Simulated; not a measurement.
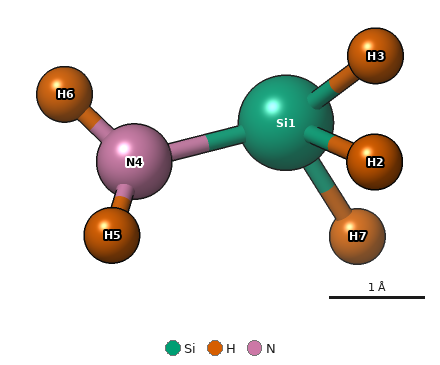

*The starting structure (ball-and-stick view, seen at a tilt; atoms are numbered from 1 in the order of the input).*

# SiNH$_{5}$: molecular dynamics (part 1 of 4)

- system: SiNH$_{5}$
- method: RKS PBE-D4/def2-SVP

It belongs to a series of runs on one base structure; here: dynamics from the highest image of the converged band. Figures and captions count atoms from 1; the log counts them from 0 in places.

Output:
```
Engine: dft, aarch64-unknown-linux-gnu
Functional definition: PBE
  parameter kappa = 0.804
  parameter beta = 0.06672455060314922
  exchange = pbe_x(kappa = kappa, mu = beta*pi^2/3)
  correlation = pbe_c(beta = beta)
658 factors; their error is unknown
mean field evaluation 1: about -9430.0700 eV, gradient 5.8e1 eV
mean field evaluation 2: about -9381.6083 eV, gradient 1.2e2 eV
mean field evaluation 4: about -9435.9004 eV, gradient 1.5e1 eV
mean field evaluation 8: about -9437.1342 eV, gradient 1.9e-1 eV
mean field evaluation 16: about -9437.0892 eV, gradient 1.6e-4 eV
mean field -9437.08917545 eV, -346.8066305089 hartree, gradient 2.0e-5 eV, S^2 0.000000; 0 other end points of the search recorded, 0 dependent functions left out
the calculation of the forces begins
reference -9437.08920687 eV, -346.8066316638 hartree; 13, 13 occupied and 44, 44 virtual orbitals, 658 factors
md step     0: t =     0.00 fs  T =   300.0 K  F+E_penalty+E_count = -9437.17848426 eV  E_kin = 0.193890 eV  conserved = -9436.98459426 eV  (26 SCF iters)
these checks for a lower state are left out or cut short: starts, cluster_reference, orbital_swaps, neighbouring_geometries, increment
658 factors; their error is unknown
mean field -9437.08486308 eV, -346.8064720323 hartree, gradient 2.6e-5 eV, S^2 0.000000; 0 other end points of the search recorded, 0 dependent functions left out
the calculation of the forces begins
reference -9437.08489436 eV, -346.8064731820 hartree; 13, 13 occupied and 44, 44 virtual orbitals, 658 factors
md step     1: t =     0.50 fs  T =   293.9 K  F+E_penalty+E_count = -9437.17447616 eV  E_kin = 0.189956 eV  conserved = -9436.98451993 eV  (28 SCF iters)
[... from here on the SCF iterations and repeated set-up lines of each step are left out, up to the last step ...]
md step     2: t =     1.00 fs  T =   277.7 K  F+E_penalty+E_count = -9437.16371753 eV  E_kin = 0.179446 eV  conserved = -9436.98427189 eV  (28 SCF iters)
md step     3: t =     1.50 fs  T =   257.1 K  F+E_penalty+E_count = -9437.15012221 eV  E_kin = 0.166173 eV  conserved = -9436.98394925 eV  (28 SCF iters)
md step     4: t =     2.00 fs  T =   239.8 K  F+E_penalty+E_count = -9437.13869022 eV  E_kin = 0.154982 eV  conserved = -9436.98370818 eV  (28 SCF iters)
md step     5: t =     2.50 fs  T =   231.3 K  F+E_penalty+E_count = -9437.13313420 eV  E_kin = 0.149465 eV  conserved = -9436.98366899 eV  (28 SCF iters)
md step     6: t =     3.00 fs  T =   232.5 K  F+E_penalty+E_count = -9437.13407400 eV  E_kin = 0.150240 eV  conserved = -9436.98383430 eV  (28 SCF iters)
md step     7: t =     3.50 fs  T =   239.7 K  F+E_penalty+E_count = -9437.13899340 eV  E_kin = 0.154904 eV  conserved = -9436.98408970 eV  (28 SCF iters)
md step     8: t =     4.00 fs  T =   247.0 K  F+E_penalty+E_count = -9437.14395076 eV  E_kin = 0.159665 eV  conserved = -9436.98428544 eV  (29 SCF iters)
md step     9: t =     4.50 fs  T =   249.9 K  F+E_penalty+E_count = -9437.14585212 eV  E_kin = 0.161525 eV  conserved = -9436.98432759 eV  (29 SCF iters)
md step    10: t =     5.00 fs  T =   247.2 K  F+E_penalty+E_count = -9437.14394529 eV  E_kin = 0.159736 eV  conserved = -9436.98420966 eV  (29 SCF iters)
md step    11: t =     5.50 fs  T =   241.4 K  F+E_penalty+E_count = -9437.13998626 eV  E_kin = 0.155996 eV  conserved = -9436.98399015 eV  (29 SCF iters)
md step    12: t =     6.00 fs  T =   237.7 K  F+E_penalty+E_count = -9437.13736656 eV  E_kin = 0.153615 eV  conserved = -9436.98375179 eV  (28 SCF iters)
md step    13: t =     6.50 fs  T =   241.8 K  F+E_penalty+E_count = -9437.13983122 eV  E_kin = 0.156264 eV  conserved = -9436.98356673 eV  (28 SCF iters)
md step    14: t =     7.00 fs  T =   258.2 K  F+E_penalty+E_count = -9437.15032647 eV  E_kin = 0.166847 eV  conserved = -9436.98347995 eV  (28 SCF iters)
md step    15: t =     7.50 fs  T =   289.0 K  F+E_penalty+E_count = -9437.17026583 eV  E_kin = 0.186761 eV  conserved = -9436.98350439 eV  (28 SCF iters)
md step    16: t =     8.00 fs  T =   333.7 K  F+E_penalty+E_count = -9437.19931990 eV  E_kin = 0.215700 eV  conserved = -9436.98362007 eV  (28 SCF iters)
md step    17: t =     8.50 fs  T =   389.9 K  F+E_penalty+E_count = -9437.23575068 eV  E_kin = 0.251976 eV  conserved = -9436.98377493 eV  (28 SCF iters)
md step    18: t =     9.00 fs  T =   453.9 K  F+E_penalty+E_count = -9437.27726410 eV  E_kin = 0.293370 eV  conserved = -9436.98389401 eV  (27 SCF iters, 3 dispersion substeps)
md step    19: t =     9.50 fs  T =   523.5 K  F+E_penalty+E_count = -9437.32223474 eV  E_kin = 0.338340 eV  conserved = -9436.98389489 eV  (27 SCF iters, 3 dispersion substeps)
md step    20: t =    10.00 fs  T =   599.2 K  F+E_penalty+E_count = -9437.37097089 eV  E_kin = 0.387241 eV  conserved = -9436.98372999 eV  (27 SCF iters, 3 dispersion substeps)
md step    21: t =    10.50 fs  T =   685.4 K  F+E_penalty+E_count = -9437.42640513 eV  E_kin = 0.442977 eV  conserved = -9436.98342816 eV  (27 SCF iters, 3 dispersion substeps)
md step    22: t =    11.00 fs  T =   789.8 K  F+E_penalty+E_count = -9437.49358403 eV  E_kin = 0.510474 eV  conserved = -9436.98311017 eV  (27 SCF iters, 3 dispersion substeps)
md step    23: t =    11.50 fs  T =   920.4 K  F+E_penalty+E_count = -9437.57778960 eV  E_kin = 0.594850 eV  conserved = -9436.98293977 eV  (27 SCF iters, 3 dispersion substeps)
md step    24: t =    12.00 fs  T =  1081.6 K  F+E_penalty+E_count = -9437.68205364 eV  E_kin = 0.699025 eV  conserved = -9436.98302860 eV  (27 SCF iters, 3 dispersion substeps)
md step    25: t =    12.50 fs  T =  1272.0 K  F+E_penalty+E_count = -9437.80548532 eV  E_kin = 0.822121 eV  conserved = -9436.98336475 eV  (27 SCF iters, 3 dispersion substeps)
md step    26: t =    13.00 fs  T =  1484.8 K  F+E_penalty+E_count = -9437.94345338 eV  E_kin = 0.959625 eV  conserved = -9436.98382882 eV  (27 SCF iters, 3 dispersion substeps)
md step    27: t =    13.50 fs  T =  1709.9 K  F+E_penalty+E_count = -9438.08939274 eV  E_kin = 1.105114 eV  conserved = -9436.98427882 eV  (27 SCF iters, 3 dispersion substeps)
md step    28: t =    14.00 fs  T =  1937.7 K  F+E_penalty+E_count = -9438.23699121 eV  E_kin = 1.252363 eV  conserved = -9436.98462780 eV  (27 SCF iters, 3 dispersion substeps)
md step    29: t =    14.50 fs  T =  2161.1 K  F+E_penalty+E_count = -9438.38157740 eV  E_kin = 1.396713 eV  conserved = -9436.98486405 eV  (26 SCF iters, 3 dispersion substeps)
md step    30: t =    15.00 fs  T =  2375.6 K  F+E_penalty+E_count = -9438.52034877 eV  E_kin = 1.535323 eV  conserved = -9436.98502553 eV  (27 SCF iters, 3 dispersion substeps)
md step    31: t =    15.50 fs  T =  2578.7 K  F+E_penalty+E_count = -9438.65178541 eV  E_kin = 1.666625 eV  conserved = -9436.98516079 eV  (26 SCF iters, 3 dispersion substeps)
md step    32: t =    16.00 fs  T =  2768.8 K  F+E_penalty+E_count = -9438.77481381 eV  E_kin = 1.789503 eV  conserved = -9436.98531130 eV  (26 SCF iters, 3 dispersion substeps)
md step    33: t =    16.50 fs  T =  2943.8 K  F+E_penalty+E_count = -9438.88808280 eV  E_kin = 1.902580 eV  conserved = -9436.98550256 eV  (25 SCF iters, 3 dispersion substeps)
md step    34: t =    17.00 fs  T =  3100.3 K  F+E_penalty+E_count = -9438.98948907 eV  E_kin = 2.003742 eV  conserved = -9436.98574715 eV  (25 SCF iters, 3 dispersion substeps)
md step    35: t =    17.50 fs  T =  3233.7 K  F+E_penalty+E_count = -9439.07596260 eV  E_kin = 2.089922 eV  conserved = -9436.98604028 eV  (25 SCF iters, 3 dispersion substeps)
md step    36: t =    18.00 fs  T =  3337.8 K  F+E_penalty+E_count = -9439.14357313 eV  E_kin = 2.157221 eV  conserved = -9436.98635209 eV  (25 SCF iters, 3 dispersion substeps)
md step    37: t =    18.50 fs  T =  3406.2 K  F+E_penalty+E_count = -9439.18806135 eV  E_kin = 2.201442 eV  conserved = -9436.98661954 eV  (25 SCF iters, 3 dispersion substeps)
md step    38: t =    19.00 fs  T =  3433.5 K  F+E_penalty+E_count = -9439.20585283 eV  E_kin = 2.219091 eV  conserved = -9436.98676152 eV  (25 SCF iters, 3 dispersion substeps)
md step    39: t =    19.50 fs  T =  3417.3 K  F+E_penalty+E_count = -9439.19530723 eV  E_kin = 2.208591 eV  conserved = -9436.98671602 eV  (25 SCF iters, 3 dispersion substeps)
md step    40: t =    20.00 fs  T =  3359.3 K  F+E_penalty+E_count = -9439.15760934 eV  E_kin = 2.171121 eV  conserved = -9436.98648849 eV  (25 SCF iters, 3 dispersion substeps)
md step    41: t =    20.50 fs  T =  3265.4 K  F+E_penalty+E_count = -9439.09660718 eV  E_kin = 2.110436 eV  conserved = -9436.98617108 eV  (25 SCF iters, 3 dispersion substeps)
md step    42: t =    21.00 fs  T =  3143.2 K  F+E_penalty+E_count = -9439.01737527 eV  E_kin = 2.031479 eV  conserved = -9436.98589671 eV  (25 SCF iters, 3 dispersion substeps)
md step    43: t =    21.50 fs  T =  2999.3 K  F+E_penalty+E_count = -9438.92420726 eV  E_kin = 1.938453 eV  conserved = -9436.98575390 eV  (26 SCF iters, 3 dispersion substeps)
md step    44: t =    22.00 fs  T =  2837.0 K  F+E_penalty+E_count = -9438.81930854 eV  E_kin = 1.833582 eV  conserved = -9436.98572613 eV  (26 SCF iters, 3 dispersion substeps)
md step    45: t =    22.50 fs  T =  2657.2 K  F+E_penalty+E_count = -9438.70304518 eV  E_kin = 1.717330 eV  conserved = -9436.98571518 eV  (26 SCF iters, 3 dispersion substeps)
md step    46: t =    23.00 fs  T =  2459.9 K  F+E_penalty+E_count = -9438.57544835 eV  E_kin = 1.589833 eV  conserved = -9436.98561542 eV  (26 SCF iters, 3 dispersion substeps)
md step    47: t =    23.50 fs  T =  2247.4 K  F+E_penalty+E_count = -9438.43787479 eV  E_kin = 1.452499 eV  conserved = -9436.98537560 eV  (28 SCF iters, 3 dispersion substeps)
md step    48: t =    24.00 fs  T =  2025.1 K  F+E_penalty+E_count = -9438.29385381 eV  E_kin = 1.308839 eV  conserved = -9436.98501523 eV  (28 SCF iters, 3 dispersion substeps)
md step    49: t =    24.50 fs  T =  1801.4 K  F+E_penalty+E_count = -9438.14884236 eV  E_kin = 1.164242 eV  conserved = -9436.98460029 eV  (28 SCF iters, 3 dispersion substeps)
md step    50: t =    25.00 fs  T =  1586.0 K  F+E_penalty+E_count = -9438.00921932 eV  E_kin = 1.025010 eV  conserved = -9436.98420952 eV  (28 SCF iters, 3 dispersion substeps)
md step    51: t =    25.50 fs  T =  1388.1 K  F+E_penalty+E_count = -9437.88104078 eV  E_kin = 0.897132 eV  conserved = -9436.98390876 eV  (28 SCF iters, 3 dispersion substeps)
md step    52: t =    26.00 fs  T =  1215.0 K  F+E_penalty+E_count = -9437.76897315 eV  E_kin = 0.785234 eV  conserved = -9436.98373937 eV  (27 SCF iters, 3 dispersion substeps)
md step    53: t =    26.50 fs  T =  1070.6 K  F+E_penalty+E_count = -9437.67562804 eV  E_kin = 0.691915 eV  conserved = -9436.98371279 eV  (28 SCF iters, 3 dispersion substeps)
md step    54: t =    27.00 fs  T =   955.6 K  F+E_penalty+E_count = -9437.60139284 eV  E_kin = 0.617583 eV  conserved = -9436.98380943 eV  (28 SCF iters, 3 dispersion substeps)
md step    55: t =    27.50 fs  T =   867.7 K  F+E_penalty+E_count = -9437.54476964 eV  E_kin = 0.560790 eV  conserved = -9436.98397941 eV  (27 SCF iters, 3 dispersion substeps)
md step    56: t =    28.00 fs  T =   803.1 K  F+E_penalty+E_count = -9437.50318004 eV  E_kin = 0.519032 eV  conserved = -9436.98414813 eV  (27 SCF iters, 3 dispersion substeps)
md step    57: t =    28.50 fs  T =   758.0 K  F+E_penalty+E_count = -9437.47412086 eV  E_kin = 0.489886 eV  conserved = -9436.98423489 eV  (27 SCF iters, 3 dispersion substeps)
md step    58: t =    29.00 fs  T =   730.6 K  F+E_penalty+E_count = -9437.45639782 eV  E_kin = 0.472213 eV  conserved = -9436.98418463 eV  (26 SCF iters, 3 dispersion substeps)
md step    59: t =    29.50 fs  T =   722.5 K  F+E_penalty+E_count = -9437.45094510 eV  E_kin = 0.466939 eV  conserved = -9436.98400561 eV  (27 SCF iters, 3 dispersion substeps)
md step    60: t =    30.00 fs  T =   737.9 K  F+E_penalty+E_count = -9437.46067602 eV  E_kin = 0.476897 eV  conserved = -9436.98377895 eV  (27 SCF iters, 3 dispersion substeps)
md step    61: t =    30.50 fs  T =   782.3 K  F+E_penalty+E_count = -9437.48923120 eV  E_kin = 0.505612 eV  conserved = -9436.98361881 eV  (27 SCF iters, 3 dispersion substeps)
md step    62: t =    31.00 fs  T =   859.7 K  F+E_penalty+E_count = -9437.53924316 eV  E_kin = 0.555645 eV  conserved = -9436.98359790 eV  (27 SCF iters, 3 dispersion substeps)
md step    63: t =    31.50 fs  T =   970.9 K  F+E_penalty+E_count = -9437.61120344 eV  E_kin = 0.627499 eV  conserved = -9436.98370404 eV  (27 SCF iters, 3 dispersion substeps)
md step    64: t =    32.00 fs  T =  1113.6 K  F+E_penalty+E_count = -9437.70359887 eV  E_kin = 0.719738 eV  conserved = -9436.98386054 eV  (27 SCF iters, 3 dispersion substeps)
md step    65: t =    32.50 fs  T =  1284.2 K  F+E_penalty+E_count = -9437.81400404 eV  E_kin = 0.830004 eV  conserved = -9436.98400031 eV  (27 SCF iters, 3 dispersion substeps)
md step    66: t =    33.00 fs  T =  1479.2 K  F+E_penalty+E_count = -9437.94010290 eV  E_kin = 0.955985 eV  conserved = -9436.98411785 eV  (26 SCF iters, 3 dispersion substeps)
md step    67: t =    33.50 fs  T =  1695.1 K  F+E_penalty+E_count = -9438.07982825 eV  E_kin = 1.095556 eV  conserved = -9436.98427273 eV  (27 SCF iters, 3 dispersion substeps)
md step    68: t =    34.00 fs  T =  1927.9 K  F+E_penalty+E_count = -9438.23055800 eV  E_kin = 1.246012 eV  conserved = -9436.98454563 eV  (26 SCF iters, 3 dispersion substeps)
md step    69: t =    34.50 fs  T =  2170.8 K  F+E_penalty+E_count = -9438.38798464 eV  E_kin = 1.403001 eV  conserved = -9436.98498380 eV  (25 SCF iters, 3 dispersion substeps)
md step    70: t =    35.00 fs  T =  2413.5 K  F+E_penalty+E_count = -9438.54543168 eV  E_kin = 1.559859 eV  conserved = -9436.98557284 eV  (25 SCF iters, 3 dispersion substeps)
md step    71: t =    35.50 fs  T =  2642.4 K  F+E_penalty+E_count = -9438.69405307 eV  E_kin = 1.707812 eV  conserved = -9436.98624073 eV  (25 SCF iters, 3 dispersion substeps)
md step    72: t =    36.00 fs  T =  2842.3 K  F+E_penalty+E_count = -9438.82386944 eV  E_kin = 1.836984 eV  conserved = -9436.98688538 eV  (25 SCF iters, 3 dispersion substeps)
md step    73: t =    36.50 fs  T =  2998.4 K  F+E_penalty+E_count = -9438.92525083 eV  E_kin = 1.937841 eV  conserved = -9436.98741000 eV  (25 SCF iters, 3 dispersion substeps)
md step    74: t =    37.00 fs  T =  3098.6 K  F+E_penalty+E_count = -9438.99038735 eV  E_kin = 2.002651 eV  conserved = -9436.98773620 eV  (25 SCF iters, 3 dispersion substeps)
md step    75: t =    37.50 fs  T =  3135.9 K  F+E_penalty+E_count = -9439.01451775 eV  E_kin = 2.026712 eV  conserved = -9436.98780601 eV  (25 SCF iters, 3 dispersion substeps)
md step    76: t =    38.00 fs  T =  3108.9 K  F+E_penalty+E_count = -9438.99684287 eV  E_kin = 2.009251 eV  conserved = -9436.98759190 eV  (25 SCF iters, 3 dispersion substeps)
md step    77: t =    38.50 fs  T =  3023.2 K  F+E_penalty+E_count = -9438.94097111 eV  E_kin = 1.953863 eV  conserved = -9436.98710796 eV  (25 SCF iters, 3 dispersion substeps)
md step    78: t =    39.00 fs  T =  2890.6 K  F+E_penalty+E_count = -9438.85462441 eV  E_kin = 1.868197 eV  conserved = -9436.98642739 eV  (25 SCF iters, 3 dispersion substeps)
md step    79: t =    39.50 fs  T =  2727.3 K  F+E_penalty+E_count = -9438.74834800 eV  E_kin = 1.762661 eV  conserved = -9436.98568690 eV  (25 SCF iters, 3 dispersion substeps)
md step    80: t =    40.00 fs  T =  2550.5 K  F+E_penalty+E_count = -9438.63340878 eV  E_kin = 1.648359 eV  conserved = -9436.98505007 eV  (27 SCF iters, 3 dispersion substeps)
md step    81: t =    40.50 fs  T =  2374.9 K  F+E_penalty+E_count = -9438.51951722 eV  E_kin = 1.534878 eV  conserved = -9436.98463953 eV  (27 SCF iters, 3 dispersion substeps)
md step    82: t =    41.00 fs  T =  2210.4 K  F+E_penalty+E_count = -9438.41306945 eV  E_kin = 1.428592 eV  conserved = -9436.98447742 eV  (26 SCF iters, 3 dispersion substeps)
md step    83: t =    41.50 fs  T =  2061.3 K  F+E_penalty+E_count = -9438.31669536 eV  E_kin = 1.332212 eV  conserved = -9436.98448349 eV  (28 SCF iters, 3 dispersion substeps)
md step    84: t =    42.00 fs  T =  1927.6 K  F+E_penalty+E_count = -9438.23034758 eV  E_kin = 1.245810 eV  conserved = -9436.98453741 eV  (27 SCF iters, 3 dispersion substeps)
md step    85: t =    42.50 fs  T =  1808.1 K  F+E_penalty+E_count = -9438.15310894 eV  E_kin = 1.168559 eV  conserved = -9436.98455001 eV  (27 SCF iters, 3 dispersion substeps)
md step    86: t =    43.00 fs  T =  1702.1 K  F+E_penalty+E_count = -9438.08459722 eV  E_kin = 1.100097 eV  conserved = -9436.98450008 eV  (27 SCF iters, 3 dispersion substeps)
md step    87: t =    43.50 fs  T =  1610.6 K  F+E_penalty+E_count = -9438.02535937 eV  E_kin = 1.040934 eV  conserved = -9436.98442520 eV  (27 SCF iters, 3 dispersion substeps)
md step    88: t =    44.00 fs  T =  1534.8 K  F+E_penalty+E_count = -9437.97634250 eV  E_kin = 0.991952 eV  conserved = -9436.98439004 eV  (28 SCF iters, 3 dispersion substeps)
md step    89: t =    44.50 fs  T =  1475.3 K  F+E_penalty+E_count = -9437.93793017 eV  E_kin = 0.953477 eV  conserved = -9436.98445297 eV  (28 SCF iters, 3 dispersion substeps)
md step    90: t =    45.00 fs  T =  1430.4 K  F+E_penalty+E_count = -9437.90910816 eV  E_kin = 0.924467 eV  conserved = -9436.98464147 eV  (28 SCF iters, 3 dispersion substeps)
md step    91: t =    45.50 fs  T =  1395.9 K  F+E_penalty+E_count = -9437.88714147 eV  E_kin = 0.902196 eV  conserved = -9436.98494560 eV  (27 SCF iters, 3 dispersion substeps)
md step    92: t =    46.00 fs  T =  1365.4 K  F+E_penalty+E_count = -9437.86774368 eV  E_kin = 0.882429 eV  conserved = -9436.98531486 eV  (28 SCF iters, 3 dispersion substeps)
md step    93: t =    46.50 fs  T =  1330.7 K  F+E_penalty+E_count = -9437.84566420 eV  E_kin = 0.860004 eV  conserved = -9436.98566012 eV  (27 SCF iters, 3 dispersion substeps)
md step    94: t =    47.00 fs  T =  1284.4 K  F+E_penalty+E_count = -9437.81597632 eV  E_kin = 0.830117 eV  conserved = -9436.98585924 eV  (28 SCF iters, 3 dispersion substeps)
md step    95: t =    47.50 fs  T =  1222.7 K  F+E_penalty+E_count = -9437.77604535 eV  E_kin = 0.790246 eV  conserved = -9436.98579927 eV  (26 SCF iters, 3 dispersion substeps)
md step    96: t =    48.00 fs  T =  1147.9 K  F+E_penalty+E_count = -9437.72734222 eV  E_kin = 0.741909 eV  conserved = -9436.98543368 eV  (25 SCF iters, 3 dispersion substeps)
md step    97: t =    48.50 fs  T =  1069.6 K  F+E_penalty+E_count = -9437.67613478 eV  E_kin = 0.691309 eV  conserved = -9436.98482615 eV  (27 SCF iters, 3 dispersion substeps)
md step    98: t =    49.00 fs  T =  1003.1 K  F+E_penalty+E_count = -9437.63245016 eV  E_kin = 0.648302 eV  conserved = -9436.98414791 eV  (25 SCF iters, 3 dispersion substeps)
md step    99: t =    49.50 fs  T =   965.2 K  F+E_penalty+E_count = -9437.60741941 eV  E_kin = 0.623813 eV  conserved = -9436.98360648 eV  (26 SCF iters, 3 dispersion substeps)
md step   100: t =    50.00 fs  T =   969.8 K  F+E_penalty+E_count = -9437.61009105 eV  E_kin = 0.626751 eV  conserved = -9436.98333989 eV  (26 SCF iters, 3 dispersion substeps)
md step   101: t =    50.50 fs  T =  1024.2 K  F+E_penalty+E_count = -9437.64530217 eV  E_kin = 0.661955 eV  conserved = -9436.98334741 eV  (26 SCF iters, 3 dispersion substeps)
md step   102: t =    51.00 fs  T =  1129.6 K  F+E_penalty+E_count = -9437.71356590 eV  E_kin = 0.730034 eV  conserved = -9436.98353236 eV  (26 SCF iters, 3 dispersion substeps)
md step   103: t =    51.50 fs  T =  1282.0 K  F+E_penalty+E_count = -9437.81239303 eV  E_kin = 0.828576 eV  conserved = -9436.98381707 eV  (27 SCF iters, 3 dispersion substeps)
md step   104: t =    52.00 fs  T =  1474.9 K  F+E_penalty+E_count = -9437.93743700 eV  E_kin = 0.953221 eV  conserved = -9436.98421555 eV  (26 SCF iters, 3 dispersion substeps)
md step   105: t =    52.50 fs  T =  1698.3 K  F+E_penalty+E_count = -9438.08242001 eV  E_kin = 1.097630 eV  conserved = -9436.98479019 eV  (26 SCF iters, 3 dispersion substeps)
md step   106: t =    53.00 fs  T =  1938.5 K  F+E_penalty+E_count = -9438.23841258 eV  E_kin = 1.252875 eV  conserved = -9436.98553796 eV  (26 SCF iters, 3 dispersion substeps)
md step   107: t =    53.50 fs  T =  2178.0 K  F+E_penalty+E_count = -9438.39398142 eV  E_kin = 1.407643 eV  conserved = -9436.98633862 eV  (26 SCF iters, 3 dispersion substeps)
md step   108: t =    54.00 fs  T =  2398.2 K  F+E_penalty+E_count = -9438.53694115 eV  E_kin = 1.549928 eV  conserved = -9436.98701321 eV  (25 SCF iters, 3 dispersion substeps)
```

Run time: the PBE-D4/def2-SVP dynamics run behind this (7 atoms in its input) took 3.4 min of wall time on one thread of Arm Neoverse V1, with a peak memory of 0.097 GiB. The command was `dft run input.yaml --threads 1 --pin off --max-ram 2048MiB --backend cpu --events-out ev --progress --plain --runs-dir out`. The host was shared, and the program was a development build.
